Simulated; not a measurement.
# GeS2 monolayer (2H): modes against biaxial strain in the plane of the sheet, part 2 of 2

Aim: how do the optical modes of GeS2 monolayer (2H) shift and split under this strain?

DFT PBE, scalar-relativistic, plane waves, PAW; PAW set soft_1.

So far: Starting point; Relaxation.

## Step 3: Tight relaxation

Phonons need small forces and stress, so the relaxation is finished with tight tolerances on 15×15×1 k points.

input.yaml reads:

```yaml
crystal:
  lattice:
    - [3.3843656698, 0.0, 0.0]
    - [-1.6921828349, 2.9309466457, 0.0]
    - [0.0, 0.0, 30.0]
  atoms:
    - { symbol: Ge, position: [0.3333333333, 0.6666666667, 0.3333333333] }
    - { symbol: S, position: [0.6666666667, 0.3333333333, 0.3844870163] }
    - { symbol: S, position: [0.6666666667, 0.3333333333, 0.2821796503] }
  periodic: [true, true, false]
kpoints:
  mp_grid: { grid: [15, 15, 1] }
hamiltonian:
  xc: pbe
  pseudopotentials: { kind: paw, paw: { folder: soft_1 } }
scf:
  occupations: { method: methfessel_paxton, width: 0.2 }
output:
  forces: true
  stress: true
  eigenvalues: true
  write_density: true
  write_potential: true
  elf: true
  volumetric_format: npy
relax:
  adjacent_minimum: "off"
  f_tol: 0.001
  max_steps: 60
  cell: { stress_2d_tol: 0.002 }
```

Command:

```
$ dft run input.yaml --threads 4 --pin off --max-ram 16384MiB --backend cpu --events-out ev --progress --plain --runs-dir out
```

Numbers of over 12 decimals in the logs are rounded to 6 here.

Log:

```text
[...]
Crystal: 3 atoms, lattice volume = 297.582 Å³
Basis set: ecut = 420 eV, 5825 PW (Γ), exchange–correlation on 48×48×432 points (8 copies of the dense FFT grid, shifted against one another)
Bands: 17, of which v1, the nominal top of the filled ones, is band 13 counted from 1 (12 counted from 0)
Symmetry: 12 space group operations
[...]
° read free of the cell's end (the report's vacuum.weakly_bound_levels)
--- Relaxed structure (4 steps of the walk, 3 accepted, 1 SCFs on fresh bases) ---
[...]
cell:  # Å, volume = 297.5284 Å³
    - [3.384062, 0, 0]
    - [-1.692031, 2.930683, 0]
    - [0, 0, 30.0]
  atoms:
    - { symbol: Ge, position: [0.333333, 0.666667, 0.333333] }
    - { symbol: S, position: [0.666667, 0.333333, 0.384489] }
    - { symbol: S, position: [0.666667, 0.333333, 0.282177] }
[key lines of the parts left out:]
SCF converged after 11 iterations
Free energy (F): -6098.627670 eV
Fermi energy:    -5.981818 eV
P = ½ c Tr σ = -0.0003 N/m
```

Run time: 23 s. Hardware: 4 threads of Arm Neoverse V1, shared host; peak memory 0.61 GiB; 90 s of CPU time.

Little changed from the start: no atom moved by 0.005 Å and no cell edge by 0.1 %.

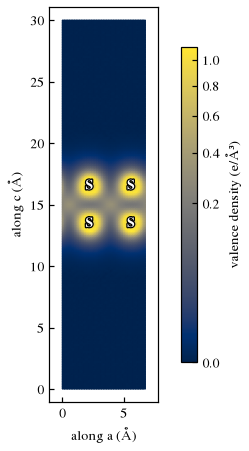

Valence density in the ac plane at fractional y = 0.333, with atoms of S within 0.2 Å of it. It is the smooth field of the valence electrons, not physical close to the nuclei. The colour scale is stretched toward low values.

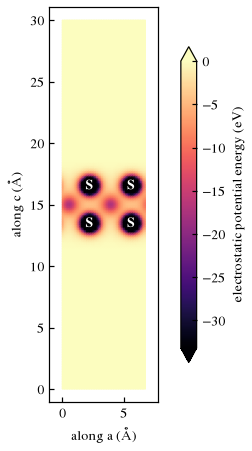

Electrostatic potential energy in the ac plane at fractional y = 0.333, with atoms of S within 0.2 Å of it. With pseudopotentials it is smooth inside the atoms' cores, unlike the true potential.

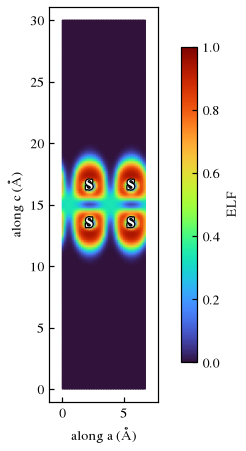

ELF in the ac plane at fractional y = 0.333, with atoms of S within 0.2 Å of it. It is the smooth field of the valence electrons, not physical close to the nuclei.

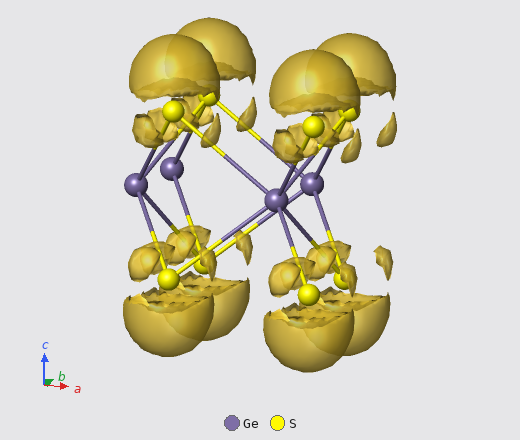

Surface of ELF = 0.85. 2×2×1 cells are drawn.

The largest force component left is 0.42 meV/Å, within the tolerances set.

## Step 4: Zone-centre response at rest

The force constants come from the linear response of the density to a displacement.

The modes at rest are the reference of the series.

input.yaml, the sections that differ from step 3:

```yaml
crystal:
  lattice:
    - [3.3840616871, 0.0, 0.0]
    - [-1.6920308435, 2.930683389, 0.0]
    - [0.0, 0.0, 30.0]
  atoms:
    - { symbol: Ge, position: [0.3333333333, 0.6666666667, 0.3333333333] }
    - { symbol: S, position: [0.6666666667, 0.3333333333, 0.3844891739] }
    - { symbol: S, position: [0.6666666667, 0.3333333333, 0.2821774928] }
  periodic: [true, true, false]
output:
  eigenvalues: true
phonons:
  method: dfpt
# kpoints, hamiltonian, scf: as in step 3
# relax: removed
```

Log:

```text
[...]
Crystal: 3 atoms, lattice volume = 297.528 Å³
Basis set: ecut = 420 eV, 5825 PW (Γ), exchange–correlation on 48×48×432 points (8 copies of the dense FFT grid, shifted against one another)
Bands: 17, of which v1, the nominal top of the filled ones, is band 13 counted from 1 (12 counted from 0)
Symmetry: 12 space group operations
k-points: 64 of 225 (irreducible under 2 space group operations, time reversal used)
[...]
SCF iter   1: F=—  HF=-6099.025351 eV  |F-HF|=—  |Δ(HF+E_count)|=         —  Δρ=2.08e-2  dr2=1.55e0  ethr=3.10e-3  ⟨swp⟩=12.9  Hψ=9809  notcnv=0
[...]
SCF iter  11: F=-6098.627670 eV  HF=-6098.627670 eV  |F-HF|=6.28e-11  |Δ(HF+E_count)|=  5.30e-10  S|Δr|=    0.00e0  Δρ=1.34e-8  dr2=6.17e-13  ethr=1.00e-12  ⟨swp⟩=14.1  Hψ=9544  notcnv=0
SCF 1 converged in 11 iterations: F = -6098.627670 eV  dr2 = 6.17e-13
[...]
DFPT response loops at Γ: preconditioner auto → none (partly filled bands, converged f_vac=0.766); β = 0.50; Broyden in place of MSR1
SCF converged after 11 iterations
[...]
Free energy (F): -6098.627670 eV
[...]
Internal energy: -6098.627011 eV  (E = F + TS)
E sigma→0 (E₀):  -6098.627505 eV
Entropy (-TS):   -0.000658 eV (-0.219 meV/atom)
Fermi energy:    -5.981818 eV
Step filling:    the computed levels leave a gap of 0.0000 eV = 0.0 smearing widths at the electron count; against every level under it full and every level over it empty, smearing changes F+E_penalty+E_count by -0.025 meV and its σ→0 estimate by +0.140 meV
[...]
--- Band table (eV; the first three rows and the last of 64) ---
  k-point 0: bands = [... 9 lower, -6.9803, -6.9803, -5.8629, -5.8629, -5.0433, -1.7087, -1.7087, -1.1767]
  k-point 1: bands = [... 9 lower, -7.5364, -7.0921, -6.1748, -5.9148, -4.6853, -1.8769 (-1.8769°), -1.5770, -0.9449]
  k-point 2: bands = [... 9 lower, -8.0037, -7.3782, -6.8678, -6.0554, -4.3309, -2.1500, -1.2619, -0.5116]
  k-point 63: bands = [... 9 lower, -10.2210, -9.9941, -7.9107, -6.6388, -4.9623, -2.6681, -0.5275, -0.1831]
  ° read free of the cell's end (the report's vacuum.weakly_bound_levels)
--- Phonons (Γ-DFPT): 4 representative perturbations + reference, on 64 of 225 k-points (Σ response iterations 14) ---
  k mesh reduced under 2 symmetry operations, with k and −k counted as one. Each operation leaves every solved perturbation unchanged. A smaller set is not used because it would not reduce the number of displacements times k-points to solve
  ASR residual: 1.057e-5 → 0.000e0 eV/Å²; symmetrization residual: 1.947e-5 eV/Å²
  ASR residual per site (eV/Å²): 1.06e-5 4.40e-6 4.40e-6
  Γ frequencies (cm⁻¹): -194.42 -194.42 0.00 0.00 0.00 176.56 176.56 334.39 360.72
  non-analytic LO–TO correction: not included (Born effective charges unavailable; polar crystals: no LO–TO splitting at Γ)
```

Elapsed: 42 s, on 4 threads; peak memory 1.4 GiB; 2.7 min of CPU time.

In the SCF lines HF is the Harris–Foulkes energy and dr2 the Hartree energy of the density residual, in eV; the loop may stop once dr2 is under the threshold and the program's other checks hold. Hψ counts applications of the Hamiltonian.

This step gave:

| Item | Value |
| --- | --- |
| sum-rule residual before enforcement | 1.06e-5 eV/Å² |
| point group | -6m2 |
| highest optical mode at the zone centre (no LO-TO term) | 360.7 cm⁻¹ |
| lowest optical zone-centre mode | -194.4 cm⁻¹ |

Patterns of degenerate modes are one choice out of their space. The modes at Γ (shares of kinetic energy by element, %) (negative means imaginary):

```csv
mode,frequency (cm⁻¹),symmetry,Ge %,S %
1,-194.4,E'',0,100
2,-194.4,E'',0,100
3,0.0,acoustic,53,47
4,0.0,acoustic,53,47
5,0.0,acoustic,53,47
6,176.6,E',47,53
7,176.6,E',47,53
8,334.4,A2'',47,53
9,360.7,A1',0,100
```

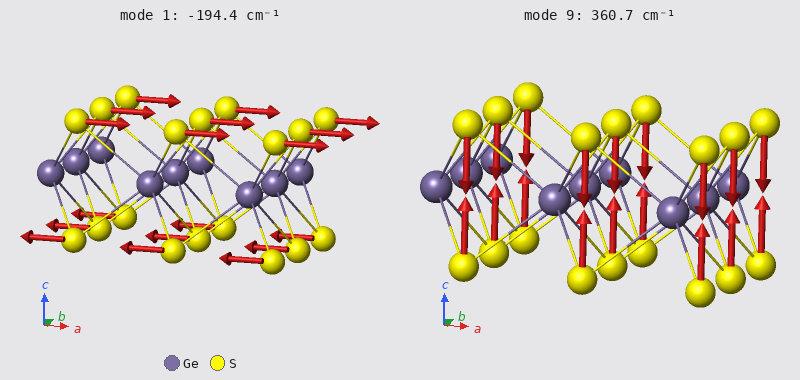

Displacement patterns of modes 1 and 9 at Γ; arrows are exaggerated. 3×3×1 cells are drawn.

Before it was imposed, the acoustic sum rule was missed by 1.1e-5 eV/Å². Small misses are needed for a sound result but don't prove that mesh and cutoff are converged. The lowest optical mode is imaginary, 194.4i cm⁻¹, so the energy falls along it.

## Step 5: Relaxation of a member: biaxial strain of +5 % in the plane of the sheet

The cell takes a biaxial strain of +5 % in the plane of the sheet. The cell is held, and the atoms relax in it.

input.yaml, the sections that differ from step 4:

```yaml
crystal:
  lattice:
    - [3.5532647715, 0.0, 0.0]
    - [-1.7766323857, 3.0772175585, 0.0]
    - [0.0, 0.0, 30.0]
  atoms:
    - { symbol: Ge, position: [0.3333333333, 0.6666666667, 0.3333333333] }
    - { symbol: S, position: [0.6666666667, 0.3333333333, 0.3843965071] }
    - { symbol: S, position: [0.6666666667, 0.3333333333, 0.2822701596] }
  periodic: [true, true, false]
output:
  forces: true
  stress: true
  eigenvalues: true
relax:
  adjacent_minimum: "off"
  f_tol: 0.001
  max_steps: 60
# kpoints, hamiltonian, scf: as in step 4
# phonons: removed
```

Log:

```text
[...]
--- Relaxed structure (4 steps of the walk, 3 accepted, 0 SCFs on fresh bases) ---
  F+E_penalty+E_count = -6098.45626085 eV   max|allowed force component| = 3.718e-5 eV/Å
  cell:  # Å, volume = 328.0251 Å³
    - [3.553265, -2.8867510030415276e-11, 0.0]
    - [-1.776632, 3.077218, 0.0]
    - [0.0, 0.0, 30.0]
  atoms:
    - { symbol: Ge, position: [0.333333, 0.666667, 0.333333] }
    - { symbol: S, position: [0.666667, 0.333333, 0.384329] }
    - { symbol: S, position: [0.666667, 0.333333, 0.282338] }
[key lines of the parts left out:]
SCF converged after 3 iterations
Free energy (F): -6098.456261 eV
Fermi energy:    -6.282255 eV
P = ½ c Tr σ = -4.7748 N/m
```

Wall time 16 s (4 threads); peak memory 0.63 GiB; 62 s of CPU time.

No atom moved by 0.005 Å in the relaxation.

Numbers from this step:

| Quantity | Value |
| --- | --- |
| area per atom | 3.645 Å² |

The largest force component left is 0.037 meV/Å.

## Step 6: Zone-centre modes of the member: biaxial strain of +5 % in the plane of the sheet

The zone-centre modes follow for biaxial strain of +5 % in the plane of the sheet.

input.yaml, the sections that differ from step 5:

```yaml
crystal:
  lattice:
    - [3.5532647715, 0.0, 0.0]
    - [-1.7766323857, 3.0772175585, 0.0]
    - [0.0, 0.0, 30.0]
  atoms:
    - { symbol: Ge, position: [0.3333333333, 0.6666666667, 0.3333333333] }
    - { symbol: S, position: [0.6666666667, 0.3333333333, 0.3843288555] }
    - { symbol: S, position: [0.6666666667, 0.3333333333, 0.2823378112] }
  periodic: [true, true, false]
output:
  eigenvalues: true
phonons:
  method: dfpt
# kpoints, hamiltonian, scf: as in step 5
# relax: removed
```

Log:

```text
[...]
Crystal: 3 atoms, lattice volume = 328.025 Å³
Basis set: ecut = 420 eV, 6323 PW (Γ), exchange–correlation on 48×48×432 points (8 copies of the dense FFT grid, shifted against one another)
Bands: 17, of which v1, the nominal top of the filled ones, is band 13 counted from 1 (12 counted from 0)
Symmetry: 12 space group operations
k-points: 64 of 225 (irreducible under 2 space group operations, time reversal used)
[...]
SCF iter   1: F=—  HF=-6098.895400 eV  |F-HF|=—  |Δ(HF+E_count)|=         —  Δρ=1.97e-2  dr2=1.77e0  ethr=3.10e-3  ⟨swp⟩=12.3  Hψ=9341  notcnv=0
[...]
SCF iter  12: F=-6098.456261 eV  HF=-6098.456261 eV  |F-HF|=1.09e-11  |Δ(HF+E_count)|=   1.96e-9  S|Δr|=    0.00e0  Δρ=8.73e-9  dr2=3.71e-13  ethr=1.00e-12  ⟨swp⟩=12.9  Hψ=8517  notcnv=0
SCF 1 converged in 12 iterations: F = -6098.456261 eV  dr2 = 3.71e-13
[...]
SCF converged after 12 iterations
[...]
Free energy (F): -6098.456261 eV
[...]
Internal energy: -6098.459892 eV  (E = F + TS)
E sigma→0 (E₀):  -6098.457169 eV
Entropy (-TS):   0.003631 eV (1.210 meV/atom)
Fermi energy:    -6.282256 eV
[...]
--- Band table (eV; the first three rows and the last of 64) ---
  k-point 0: bands = [... 9 lower, -7.4182, -7.4182, -6.2733, -6.2733, -5.9538, -2.3653, -2.3653, -2.0907]
  k-point 1: bands = [... 9 lower, -7.7022, -7.5094, -6.5233, -6.3132, -5.5831, -2.4856, -2.2502, -1.8634]
  k-point 2: bands = [... 9 lower, -7.7789, -7.7455, -7.0068, -6.4221, -5.1768, -2.6721, -1.9637, -1.4103]
  k-point 63: bands = [... 9 lower, -9.9443, -9.8192, -7.8696, -6.5479, -5.3143, -2.7854, -1.2263, -0.7410]
[...]
ASR residual: 2.874e-5 → 0.000e0 eV/Å²; symmetrization residual: 1.461e-5 eV/Å²
  ASR residual per site (eV/Å²): 2.87e-5 2.82e-5 2.82e-5
  Γ frequencies (cm⁻¹): -222.12 -222.12 0.00 0.00 0.00 143.82 143.82 314.01 339.03
[...]
```

Wall time 59 s (4 threads); peak memory 1.5 GiB; 3.8 min of CPU time.

Numbers from this step:

- sum-rule residual before enforcement: 2.87e-5 eV/Å²
- highest optical mode at the zone centre (no LO-TO term): 339.0 cm⁻¹
- lowest optical zone-centre mode: -222.1 cm⁻¹

Patterns of degenerate modes are one choice out of their space. The modes at Γ (shares of kinetic energy by element, %) (negative means imaginary):

```csv
mode,frequency (cm⁻¹),symmetry,Ge %,S %
1,-222.1,E'',0,100
2,-222.1,E'',0,100
3,0.0,acoustic,53,47
4,0.0,acoustic,53,47
5,0.0,acoustic,53,47
6,143.8,E',47,53
7,143.8,E',47,53
8,314.0,A2'',47,53
9,339.0,A1',0,100
```

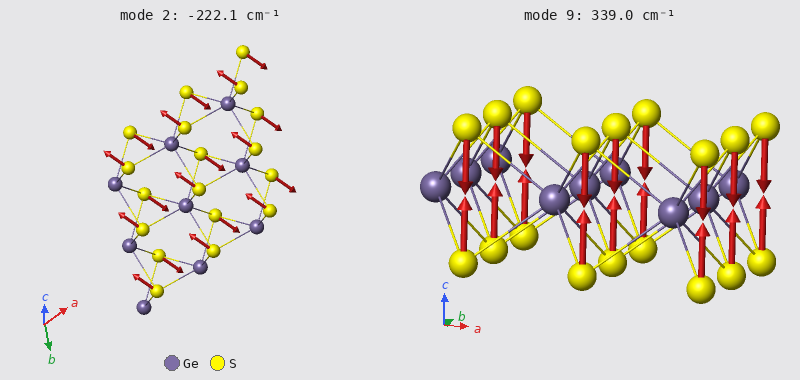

Displacement patterns of modes 2 and 9 at Γ; arrows are exaggerated. 3×3×1 cells are drawn.

The lowest optical mode is imaginary, 222.1i cm⁻¹, so the energy falls along it, and the highest lies at 339.0 cm⁻¹.

For the highest optical mode at the zone centre (no LO-TO term), step 4 gave 361 cm⁻¹; this run, with strain 5 %, gives 339 cm⁻¹ (-6 %).

## Step 7: Relaxation of a member: biaxial strain of -3 % in the plane of the sheet

The cell takes a biaxial strain of -3 % in the plane of the sheet. The cell is held, and the atoms relax in it.

input.yaml, the sections that differ from step 6:

```yaml
crystal:
  lattice:
    - [3.2825398364, 0.0, 0.0]
    - [-1.6412699182, 2.8427628873, 0.0]
    - [0.0, 0.0, 30.0]
  atoms:
    - { symbol: Ge, position: [0.3333333333, 0.6666666667, 0.3333333333] }
    - { symbol: S, position: [0.6666666667, 0.3333333333, 0.3846868355] }
    - { symbol: S, position: [0.6666666667, 0.3333333333, 0.2819798312] }
  periodic: [true, true, false]
output:
  forces: true
  stress: true
  eigenvalues: true
relax:
  adjacent_minimum: "off"
  f_tol: 0.001
  max_steps: 60
# kpoints, hamiltonian, scf: as in step 6
# phonons: removed
```

Log:

```text
[...]
Crystal: 3 atoms, lattice volume = 279.944 Å³
Basis set: ecut = 420 eV, 5573 PW (Γ), exchange–correlation on 48×48×432 points (8 copies of the dense FFT grid, shifted against one another)
Bands: 17, of which v1, the nominal top of the filled ones, is band 13 counted from 1 (12 counted from 0)
Symmetry: 12 space group operations
[...]
--- Relaxed structure (4 steps of the walk, 4 accepted, 0 SCFs on fresh bases) ---
  F+E_penalty+E_count = -6098.55557846 eV   max|allowed force component| = 1.815e-4 eV/Å
  cell:  # Å, volume = 279.9445 Å³
    - [3.282540, 0.0, 0.0]
    - [-1.641270, 2.842763, 0.0]
    - [0.0, 0.0, 30.0]
  atoms:
    - { symbol: Ge, position: [0.333333, 0.666667, 0.333333] }
    - { symbol: S, position: [0.666667, 0.333333, 0.384848] }
    - { symbol: S, position: [0.666667, 0.333333, 0.281818] }
[key lines of the parts left out:]
SCF converged after 3 iterations
Free energy (F): -6098.555578 eV
Fermi energy:    -5.754957 eV
P = ½ c Tr σ = 4.0803 N/m
```

Wall time 14 s (4 threads); peak memory 0.58 GiB.

No atom moved by 0.005 Å in the relaxation.

This step gave:

| Quantity | Value |
| --- | --- |
| area per atom | 3.11 Å² |

The largest force component left is 0.18 meV/Å.

## Step 8: Modes of this member: biaxial strain of -3 % in the plane of the sheet

The zone-centre modes follow for biaxial strain of -3 % in the plane of the sheet.

input.yaml, the sections that differ from step 7:

```yaml
crystal:
  lattice:
    - [3.2825398364, 0.0, 0.0]
    - [-1.6412699182, 2.8427628873, 0.0]
    - [0.0, 0.0, 30.0]
  atoms:
    - { symbol: Ge, position: [0.3333333333, 0.6666666667, 0.3333333333] }
    - { symbol: S, position: [0.6666666667, 0.3333333333, 0.384848177] }
    - { symbol: S, position: [0.6666666667, 0.3333333333, 0.2818184897] }
  periodic: [true, true, false]
output:
  eigenvalues: true
phonons:
  method: dfpt
# kpoints, hamiltonian, scf: as in step 7
# relax: removed
```

Log:

```text
[...]
Crystal: 3 atoms, lattice volume = 279.944 Å³
Basis set: ecut = 420 eV, 5573 PW (Γ), exchange–correlation on 48×48×432 points (8 copies of the dense FFT grid, shifted against one another)
Bands: 17, of which v1, the nominal top of the filled ones, is band 13 counted from 1 (12 counted from 0)
Symmetry: 12 space group operations
k-points: 64 of 225 (irreducible under 2 space group operations, time reversal used)
[...]
k-point 2: bands = [... 9 lower, -8.2082, -7.0390, -6.6816, -5.7501, -3.7764, -1.7947, -0.7286, -0.2308]
  k-point 63: bands = [... 9 lower, -10.3501, -10.0655, -7.9061, -6.7118, -4.7876, -2.5817, -0.0991, 0.1237]
  ° read free of the cell's end (the report's vacuum.weakly_bound_levels)
[...]
ASR residual: 3.089e-5 → 0.000e0 eV/Å²; symmetrization residual: 2.101e-5 eV/Å²
  ASR residual per site (eV/Å²): 3.09e-5 1.73e-5 1.73e-5
  Γ frequencies (cm⁻¹): -166.12 -166.12 0.00 0.00 0.00 193.50 193.50 331.82 345.35
[...]
[key lines of the parts left out:]
SCF converged after 11 iterations
Free energy (F): -6098.555578 eV
Fermi energy:    -5.754957 eV
```

It took 46 s on 4 threads; peak memory 1.4 GiB.

Numbers from this step:

```
sum-rule residual before enforcement                    : 3.09e-5 eV/Å²
highest optical mode at the zone centre (no LO-TO term) : 345.4 cm⁻¹
lowest optical zone-centre mode                         : -166.1 cm⁻¹
```

Patterns of degenerate modes are one choice out of their space. Modes at Γ, with each element's share of the kinetic energy (negative means imaginary):

```csv
mode,frequency (cm⁻¹),symmetry,Ge %,S %
1,-166.1,E'',0,100
2,-166.1,E'',0,100
3,0.0,acoustic,53,47
4,0.0,acoustic,53,47
5,0.0,acoustic,53,47
6,193.5,E',47,53
7,193.5,E',47,53
8,331.8,A2'',47,53
9,345.4,A1',0,100
```

The lowest optical mode is imaginary, 166.1i cm⁻¹, so the energy falls along it, and the highest lies at 345.4 cm⁻¹.

Between step 4 and this run (strain -3 %) the value for the highest optical mode at the zone centre (no LO-TO term) moves from 361 cm⁻¹ to 345 cm⁻¹ (-4 %).

## Step 9: All members side by side

The members are set side by side, also those not shown above.

Energies are extrapolated to zero smearing, and E0 is that at rest; imaginary frequencies occur in the series; the cell is clamped and the atoms are relaxed; all runs use 15×15×1 k points and Methfessel-Paxton smearing of 0.2 eV. State of the crystal along the series:

```csv
strain (%),E - E0 (meV/atom)
-3,24.13
-2,10.62
-1,2.664
0,0
1,2.356
2,9.525
3,21.38
4,37.39
5,56.78
```

Optical modes are counted from below at rest and tracked from member to member by their patterns, and modes that stay within 0.3 cm⁻¹ of each other stand once; labels, where given, are those at rest; imaginary frequencies occur in the series; the cell is clamped and the atoms are relaxed; all runs use 15×15×1 k points and Methfessel-Paxton smearing of 0.2 eV. Optical modes along the series:

```csv
strain (%),optical mode 1 E'' (cm⁻¹),optical mode 2 E' (cm⁻¹),optical mode 3 A2'' (cm⁻¹),optical mode 4 A1' (cm⁻¹)
-3,-166.1,193.5,331.8,345.4
-2,-176.8,188.4,335.1,351.8
-1,-186.1,182.8,335.9,356.4
0,-194.4,176.6,334.4,360.7
1,-202.2,169.7,330.4,365.8
2,-209.6,161.9,324.1,367.9
3,-215.8,154.6,318.2,356.9
4,-219.7,148.7,315.5,344.6
5,-222.1,143.8,314,339
```

Value and slope at zero strain of a cubic (a lower polynomial where under five rows exist) through the rows within 2 % of rest. Slopes at rest:

```csv
mode,frequency (cm⁻¹),shift per percent of strain (cm⁻¹)
optical mode 2 E',176.6,-6.54
optical mode 3 A2'',334.4,-2.75
optical mode 4 A1',361.1,4.95
```

## Step 10: Outcome

* members: 9
* highest optical mode at the zone centre (no LO-TO term), at rest: 360.7 cm⁻¹
* optical mode 2 E', shift per percent: -6.54 cm⁻¹
* optical mode 3 A2'', shift per percent: -2.75 cm⁻¹
* optical mode 4 A1', shift per percent: 4.95 cm⁻¹

Within 2 % of rest optical mode 3 A2'' and optical mode 4 A1' bend away from a straight line, so a single slope holds only near rest. The fastest shift in the table of slopes is -6.5 cm⁻¹ for each percent (optical mode 2 E'). A mode is imaginary at strain (%) -3, -2, -1, 0, 1, 2, 3, 4 and 5, where this structure is not a minimum. These are harmonic frequencies at zero temperature: anharmonic shifts, linewidths and thermal expansion are left out. With no gap, or one that is small against the smearing, the frequencies hang on the k mesh and the smearing, most of all near Kohn anomalies. A semilocal functional can close a gap that the real compound would have, so the metallic treatment may be an artefact of the level. The starting cell was built on a prototype and not taken from a measurement. Only the zone centre was solved, so an instability at another wavevector cannot show here.

[Logs are printed without paths, hosts, clocks, repeated set-up lines and the standing remarks that a program may print on its own settings, such as how far it seeks lower states.]

[Hosts, paths, dates, database ids (printed as entryN), source tags and the programs' standing remarks are cut or masked in the printed files.]
